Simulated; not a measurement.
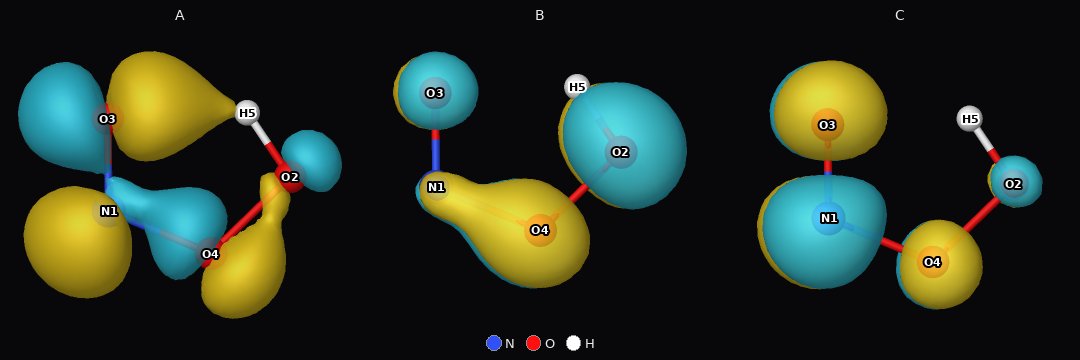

*HNO3 (SMILES O=NOO). Three frontier orbitals at ±0.15 Å⁻³ᐟ² (yellow and cyan are the two phases), in no order.*

Geometry: BLYP-D3(BJ)/def2-SVP.

Method: isolated molecule in a Gaussian basis; Kohn-Sham density functional theory, functional PBE0.

```xyz
5

N    -1.5450   -0.0593    1.1999
O    -0.8699   -0.1352   -1.1100
O    -0.8250    0.8978    1.1613
O    -1.6500   -0.7445   -0.0690
H    -0.4645    0.6310   -0.6011
```

### Order the three orbitals by energy and name them.

A is the HOMO−1 (−9.52 eV). It lies mainly on O3 (40 %), N1 (30 %) and O4 (20 %); it is symmetric in the molecular plane (an in-plane orbital: σ, lone-pair or in-plane π type). B is the HOMO (−8.93 eV). Its weight (Hirshfeld) is mainly on O2 (50 %), O4 (30 %) and O3 (10 %); it changes sign across the molecular plane (π type); π-antibonding (a node) across O2–O4. C is the LUMO (−3.15 eV). By Hirshfeld shares it lies mainly on N1 (50 %), O3 (30 %) and O4 (15 %); it changes sign across the molecular plane (π type); π-antibonding (a node) across N1–O3.

### What is the HOMO–LUMO gap?

5.78 eV between the orbital energies.

Run time: the run behind this (5 atoms in its input) took 4.2 s on one thread of Arm Neoverse V1. Launch command: `dft run input.yaml --threads 1 --pin off --max-ram 2610MiB --events-out events.jsonl --progress --plain --runs-dir runs`. The host was shared with other jobs. The program was a development build.
